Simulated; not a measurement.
# IrRu3: properties of a relaxed candidate, part 3 of 3

Aim: for this structure of IrRu3, compute bands, density of states and charges, tighten the relaxation, test it by its phonons and see how the gap depends on the functional.

DFT PBE, scalar-relativistic, plane waves, PAW. Earlier steps stand in the parts before.

## 9. Level of theory: PBEsol

File input.yaml:

```yaml
crystal:
  lattice:
    - [2.7036353508, -3.8254547819, 0.0]
    - [2.7036353508, 3.8254547819, 0.0]
    - [0.0, 0.0, 2.7028574868]
  atoms:
    - { symbol: Ru, position: [0.0, 0.5, 0.0] }
    - { symbol: Ru, position: [0.5, 0.5, 0.5] }
    - { symbol: Ru, position: [0.5, 0.0, 0.0] }
    - { symbol: Ir, position: [0.0, 0.0, 0.5] }
basis:
  ecutwfc: 420
kpoints:
  mp_grid: { grid: [10, 10, 16] }
  band_path:
    path:
      - [[0.0, 0.0, 0.0], [-0.5, 0.5, 0.0], [-0.37487345, 0.62512655, 0.0]]
      - [[0.37487345, 0.37487345, 0.0], [0.0, 0.0, 0.0], [0.0, 0.0, 0.5], [0.37487345, 0.37487345, 0.5]]
      - [[-0.37487345, 0.62512655, 0.5], [-0.5, 0.5, 0.5], [-0.5, 0.5, 0.0]]
      - [[0.0, 0.0, 0.0], [0.0, 0.5, 0.0], [0.0, 0.5, 0.5], [0.0, 0.0, 0.5], [-0.5, 0.5, 0.5]]
    npoints: 14
hamiltonian:
  xc: pbesol
scf:
  occupations: { method: gaussian, width: 0.1 }
  n_extra_bands: 10
output:
  forces: true
  stress: true
  eigenvalues: true
  populations: true
  dos: { projected: true, de: 0.02, nscf_kmesh: { grid: [12, 12, 20] } }
  bader: true
  write_density: true
  write_potential: true
  elf: true
  volumetric_format: npy
```

Started as:

```console
dft run input.yaml --threads 1 --pin off --max-ram 2560MiB --backend cpu --events-out ev --progress --plain --runs-dir out
```

Output:

```text
Warning: RAYON_NUM_THREADS=1 ignored (pool sized by the plan → 1); use --threads N
scf.n_extra_bands = 10 over 33 filled bands (N_el = 65.0): the run solves 43 bands
Engine: dft, x86_64-unknown-linux-gnu
Pseudopotentials: kind: paw
Pseudopotential: Ru, paw, valence charge 16, recommended cutoff 420 eV (normal), Ru.paw
Pseudopotential: Ir, paw, valence charge 17, recommended cutoff 420 eV (normal), Ir.paw
Functional definition: PBEsol
  exchange = pbesol_x
  correlation = pbesol_c
Crystal: 4 atoms, lattice volume = 55.909 Å³
Basis set: ecut = 420 eV, 1081 PW (Γ), exchange–correlation on 64×64×40 points (8 copies of the dense FFT grid, shifted against one another)
Bands: 43, of which v1, the nominal top of the filled ones, is band 33 counted from 1 (32 counted from 0)
Symmetry: 8 space group operations
Space group: Cmmm (ITA 65), of the structure as read, at distance tolerance 3.8e-5 Å
k-points: 279 of 1600
Non-local potential: Ru, projectors of the file, l = 0: 3, l = 1: 2, l = 2: 2, l = 3: 1
Non-local potential: Ir, projectors of the file, l = 0: 3, l = 1: 2, l = 2: 2, l = 3: 1
PAW form: soft (Blöchl's): semilocal exchange-correlation on the pseudo side does not see the compensation charge
PAW frozen core: Ru, regenerated for the run's functional, and the local potential with it (the file was generated under x = pbe(κ = 0.804, μ = 0.2195149727645171), c = pbe(β = 0.06672455060314922))
PAW frozen core: Ir, regenerated for the run's functional, and the local potential with it (the file was generated under x = pbe(κ = 0.804, μ = 0.2195149727645171), c = pbe(β = 0.06672455060314922))
PAW one-centre angular grid: Ru, 590 points (default); XC on 64 Gauss nodes
PAW one-centre angular grid: Ir, 590 points (default); XC on 64 Gauss nodes
Initial density: superposition of atomic densities (neutral atoms: chi_scale 0, normalization atom), corrected by the library's trained network
Initial wavefunctions: pseudopotential atomic-orbital guess
Functional: x = pbesol(κ = 0.804, μ = 0.12345679012345678), c = pbesol(β = 0.046)
SCF iter   1: F=—  HF=-29248.370428 eV  |F-HF|=—  |Δ(HF+E_count)|=         —  Δρ=1.01e-2  dr2=4.75e-2  ethr=1.77e-3  ⟨swp⟩=5.6  Hψ=41316  notcnv=0  defer=89
preconditioner: auto → Kerker (q_TF=auto, 2.798 Å⁻¹)  [metal: Δε(μ)=0.001 eV  Ē_g=8.252 eV  σ=0.100 eV  W_gap=0.00  n_scr=22 (ndim 8)  ℏωp=28.5 eV  f_vac=0.000  D(μ)=3.56/eV (n_scr^D=36)]
SCF iter   2: F=—  HF=-29248.365898 eV  |F-HF|=—  |Δ(HF+E_count)|=   4.53e-3  Δρ=4.86e-3  dr2=1.07e-2  ethr=7.30e-5  ⟨swp⟩=2.1  Hψ=22156  notcnv=0  defer=119
SCF iter   3: F=—  HF=-29248.364102 eV  |F-HF|=—  |Δ(HF+E_count)|=   1.80e-3  Δρ=5.46e-4  dr2=1.24e-4  ethr=1.65e-5  ⟨swp⟩=2.0  Hψ=14953  notcnv=0  defer=119
SCF iter   4: F=—  HF=-29248.364099 eV  |F-HF|=—  |Δ(HF+E_count)|=   3.19e-6  Δρ=8.46e-5  dr2=7.96e-6  ethr=1.90e-7  ⟨swp⟩=2.0  Hψ=16438  notcnv=0  defer=119
SCF iter   5: F=—  HF=-29248.364123 eV  |F-HF|=—  |Δ(HF+E_count)|=   2.40e-5  Δρ=2.21e-5  dr2=4.15e-7  ethr=1.22e-8  ⟨swp⟩=1.6  Hψ=12290  notcnv=0  defer=119
SCF iter   6: F=-29248.364123 eV  HF=-29248.364123 eV  |F-HF|=4.61e-9  |Δ(HF+E_count)|=   6.40e-8  Δρ=4.40e-6  dr2=1.05e-8  ethr=1.54e-10  ⟨swp⟩=11.7  Hψ=72297  notcnv=0
SCF 1 converged in 6 iterations: F = -29248.364123 eV  dr2 = 1.05e-8
NSCF: frozen V_eff on 158 k-points
NSCF: frozen V_eff on 473 k-points
SCF converged after 6 iterations
Free energy (F): -29248.364123 eV
Harris-Foulkes:  -29248.364123 eV  (|F-HF|=4.61e-9)
Internal energy: -29248.345580 eV  (E = F + TS)
E sigma→0 (E₀):  -29248.354852 eV
Entropy (-TS):   -0.018543 eV (-4.636 meV/atom)
Fermi energy:    23.312704 eV
--- Per-component energies (eV) ---
  E_band       = -283.126851
  E_kinetic    = 2160.881870
  E_local      = -4919.010552  (includes V_loc(G=0)·N_el)
  E_nonlocal   = 1110.105422
  E_hartree    = 1640.040352
  E_xc         = -833.645245
  E_vxc        = -1014.054528  (∫ρ·V_xc dr)
  E_paw        = -19286.607576  (= ΣΔE_a)
  E_vpaw       = -901.125732  (= ΣTr[D̂ρ^β])
  E_aug_tail   = -0.000518  (compensation charges beyond the density's cutoff)
  E_ewald      = -9121.134506
  E_core_change = 1.025173  (= ΣΔE_core)
  E_smearing   = -0.018543  (= −TS)
  E_closure    = 0.000000  (closes the sum)
  Σ components = -29248.364123   (vs F -29248.364123, Δ=0.00e0)
--- Forces (eV/Å), atoms counted from 1 ---
  atom   1  Ru     0.00000000     0.00000000    -0.00000000
  atom   2  Ru    -0.00000000     0.00000000    -0.00000000
  atom   3  Ru    -0.00000000    -0.00000000    -0.00000000
  atom   4  Ir     0.00000000     0.00000000     0.00000000
  max |Σ_I F_I| component: 6.31e-29 eV/Å
--- Stress (GPa, compression-positive) ---
      -10.728520       0.000000      -0.000000
        0.000000     -10.701657       0.000000
       -0.000000       0.000000     -10.715936
  P = ⅓ Tr σ = -10.7154 GPa (-107.154 kbar)
--- Band table (eV; the first three rows and the last of 279) ---
  k-point 0: bands = ["-69.2552", "-49.6143", "-49.5068", "-49.4530", "-26.1136", "-26.0985", "-25.8855", "-20.0409", "-19.8111", "-19.6955", "-19.3826", "-19.3656", "-19.2406", "-19.1577", "-19.1392", "-19.1260", "14.4016", "16.5986", "16.8189", "16.9686", "17.3284", "20.1566", "20.2066", "20.3068", "20.4040", "20.6015", "20.6638", "20.7139", "22.9768", "22.9783", "23.7463", "23.9288", "24.7595", "24.8167", "24.8300", "24.8851", "24.9070", "25.3632", "25.3682", "26.4170", "31.7273", "33.1074", "36.0838"]
  k-point 1: bands = ["-69.2543", "-49.6109", "-49.5048", "-49.4523", "-26.1113", "-26.0965", "-25.9023", "-20.0316", "-19.8039", "-19.6939", "-19.4008", "-19.3651", "-19.2606", "-19.1606", "-19.1489", "-19.1454", "14.5183", "16.7095", "16.8861", "17.0569", "17.4130", "20.1252", "20.1960", "20.2415", "20.4698", "20.6325", "20.6605", "20.7299", "22.9062", "22.9789", "23.1482", "23.2140", "24.5425", "24.6815", "24.7948", "24.8641", "25.3131", "25.5568", "25.6300", "27.3435", "31.6698", "33.0586", "35.4670"]
  k-point 2: bands = ["-69.2518", "-49.6011", "-49.4990", "-49.4504", "-26.1046", "-26.0908", "-25.9501", "-20.0042", "-19.7826", "-19.6893", "-19.4522", "-19.3639", "-19.3174", "-19.2143", "-19.1691", "-19.1639", "14.8572", "16.9946", "17.1057", "17.3079", "17.6654", "19.8904", "19.8993", "20.4102", "20.4925", "20.6412", "20.8200", "20.9507", "22.2818", "22.2885", "22.7522", "23.0055", "23.4610", "24.3175", "24.7307", "24.8033", "25.1651", "26.6922", "26.8155", "28.7292", "31.5054", "32.9267", "34.4217"]
  k-point 278: bands = ["-69.2319", "-49.5066", "-49.4536", "-49.4521", "-26.3282", "-26.0591", "-26.0496", "-20.0232", "-19.9569", "-19.8433", "-19.6873", "-19.4761", "-19.3747", "-19.3035", "-19.2910", "-19.2366", "16.4587", "16.5922", "16.7103", "16.9933", "17.1729", "17.4733", "20.2259", "20.3665", "20.4531", "20.5603", "23.6948", "23.9547", "24.6964", "24.7935", "24.8330", "24.8815", "24.8817", "24.8947", "25.3372", "25.3620", "25.3638", "25.4048", "26.3987", "26.4509", "31.4474", "33.1073", "35.7694"]
--- Löwdin populations: 4 sites ---
  site symbol       q [e]
     0     Ru     15.9639
     1     Ru     15.9335
     2     Ru     15.9639
     3     Ir     16.6516
  spilling = 0.007493 (of n_electrons = 65.000000)
--- Bader charges: 4 sites ---
  site symbol  charge [e]  shift [e]
     0     Ru      0.1242     0.0001
     1     Ru      0.0697     0.0001
     2     Ru      0.1242     0.0001
     3     Ir     -0.3181     0.0003
  estimated error of the sums over rays = 4.7e-4 e
```

Wall time 66 s (1 thread of Intel Xeon 6975P-C (Granite Rapids), shared host); peak memory 0.97 GiB.

Site by site:

| atom | Löwdin electrons | Bader charge (e) | Bader volume (Å³) |
| --- | --- | --- | --- |
| Ru1 | 15.96 | +0.12 | 13.4 |
| Ru2 | 15.93 | +0.07 | 13.7 |
| Ru3 | 15.96 | +0.12 | 13.4 |
| Ir4 | 16.65 | -0.32 | 15.3 |

The Löwdin counts miss 0.49 of the 65 electrons, which the atomic orbitals do not span, so they are no charges.

bands.tsv at the labelled points (eV, zero at the Fermi level; the bands nearest the Fermi level):

| point | band 29 | band 30 | band 31 | band 32 | band 33 | band 34 | band 35 | band 36 |
| --- | --- | --- | --- | --- | --- | --- | --- | --- |
| Γ | -0.34 | -0.33 | 0.43 | 0.62 | 1.45 | 1.50 | 1.52 | 1.57 |
| Y | -1.58 | -1.32 | -1.27 | -1.03 | -0.82 | -0.82 | -0.45 | -0.38 |
| C0 | -1.72 | -1.66 | -1.21 | -1.17 | -0.94 | -0.03 | 0.01 | 0.45 |
| Σ0 | -1.72 | -1.66 | -1.21 | -1.17 | -0.94 | -0.03 | 0.01 | 0.45 |
| Γ | -0.34 | -0.33 | 0.43 | 0.62 | 1.45 | 1.50 | 1.52 | 1.57 |
| Z | -1.60 | -1.32 | -0.87 | -0.59 | -0.59 | -0.37 | 2.02 | 2.10 |
| A0 | 0.10 | 0.38 | 1.15 | 1.24 | 1.46 | 1.48 | 1.73 | 1.74 |
| E0 | 0.10 | 0.38 | 1.15 | 1.24 | 1.46 | 1.48 | 1.73 | 1.74 |
| T | 1.38 | 1.48 | 1.52 | 1.57 | 1.57 | 1.58 | 2.02 | 2.05 |
| Y | -1.58 | -1.32 | -1.27 | -1.03 | -0.82 | -0.82 | -0.45 | -0.38 |
| Γ | -0.34 | -0.33 | 0.43 | 0.62 | 1.45 | 1.50 | 1.52 | 1.57 |
| S | -2.17 | -2.16 | -1.31 | -0.90 | -0.28 | -0.21 | -0.06 | -0.06 |
| R | -1.32 | -1.01 | -0.91 | -0.89 | 1.54 | 1.67 | 1.75 | 1.76 |
| Z | -1.60 | -1.32 | -0.87 | -0.59 | -0.59 | -0.37 | 2.02 | 2.10 |
| T | 1.38 | 1.48 | 1.52 | 1.57 | 1.57 | 1.58 | 2.02 | 2.05 |

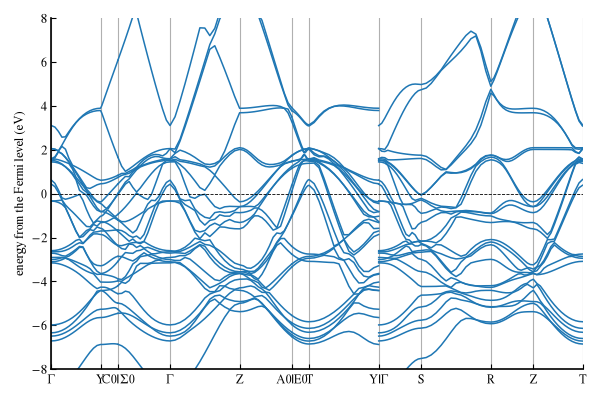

Bands along the path. Deeper bands lie below the window drawn.

States per cell in windows of 1 eV, from dos.tsv and pdos.tsv (zero at the Fermi level):

```csv
from,to,total,Ru 5s,Ru 4d,Ir 5d
-8,-7,0.48,0.20,0.05,0.03
-7,-6,1.88,0.33,0.78,0.46
-6,-5,5.57,0.67,3.03,1.69
-5,-4,4.44,0.18,2.87,1.27
-4,-3,4.76,0.17,3.18,1.24
-3,-2,6.54,0.28,4.73,1.31
-2,-1,4.55,0.20,3.21,0.94
-1,0,4.64,0.15,3.55,0.78
0,1,4.07,0.11,3.11,0.75
1,2,5.15,0.14,3.89,1.00
2,3,1.06,0.23,0.51,0.13
3,4,1.03,0.29,0.30,0.10
4,5,1.00,0.30,0.20,0.06
5,6,0.95,0.26,0.11,0.04
```

A further 32 or so states lie below the table's range.

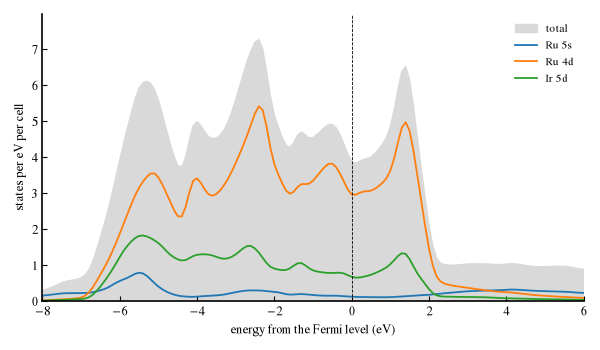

Total and projected density of states, smoothed over about 0.40 eV.

The maps below are laid out on this run's own conventional cell (a, b, c = 5.407, 7.651, 2.703 Å).

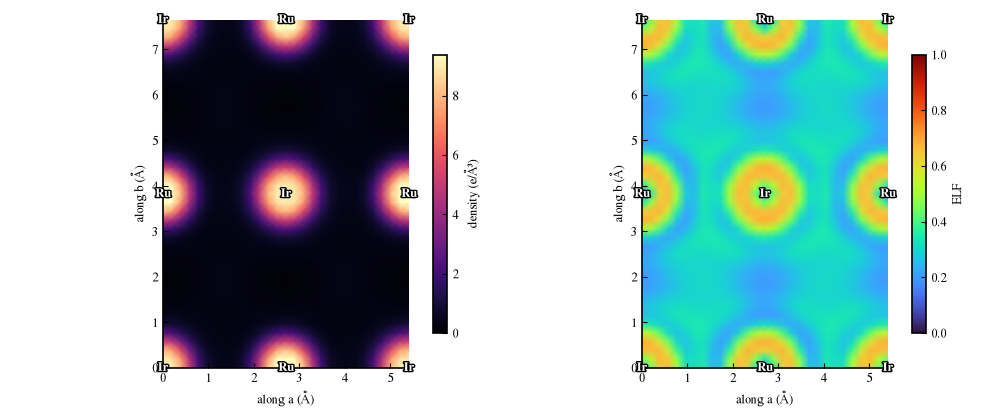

Density (left) and ELF (right) in a lattice plane of the grid's cell (edges 5.41 and 7.65 Å, at 0.500 of the third edge), which holds Ru and Ir. Only atoms in the plane are labelled. Both are smooth fields of the valence electrons: close to the nuclei they are not physical.

## 10. The levels side by side

| level | gap (eV) | pressure (GPa) | CPU time | against the first |
| --- | --- | --- | --- | --- |
| PBE | 0.00 | 0.0 | 62 s | × 1 |
| r2SCAN | 0.00 | -6.6 | 1.7 min | × 1.6 |
| PBEsol | 0.00 | -10.7 | 66 s | × 1.1 |

All at the geometry relaxed with the first.

## 11. Summary of results

The summary covers parts 1 to 3.

| quantity | value |
| --- | --- |
| gap | none (metal) |
| states at the Fermi level | 3.42 per eV per cell |
| Bader charges | Ru +0.07 to +0.13, Ir -0.33 e |
| gap (r2SCAN) | none (metal) |
| states at the Fermi level (r2SCAN) | 3.25 per eV per cell |
| Bader charges (r2SCAN) | Ru +0.08 to +0.14, Ir -0.35 e |
| gap (PBEsol) | none (metal) |
| states at the Fermi level (PBEsol) | 3.40 per eV per cell |
| Bader charges (PBEsol) | Ru +0.07 to +0.12, Ir -0.32 e |

**Reading.** It comes out metallic. Of the projected weight within 0.25 eV of the Fermi level, the largest part is Ru 4d (78 %). Bader charges reach 0.3 e, so charge transfer in this metal is small. All levels find a metal. At this fixed cell PBEsol gives -10.7 GPa, so it would relax to a smaller volume. Spin-orbit coupling is left out, which matters for the bands of Ir.
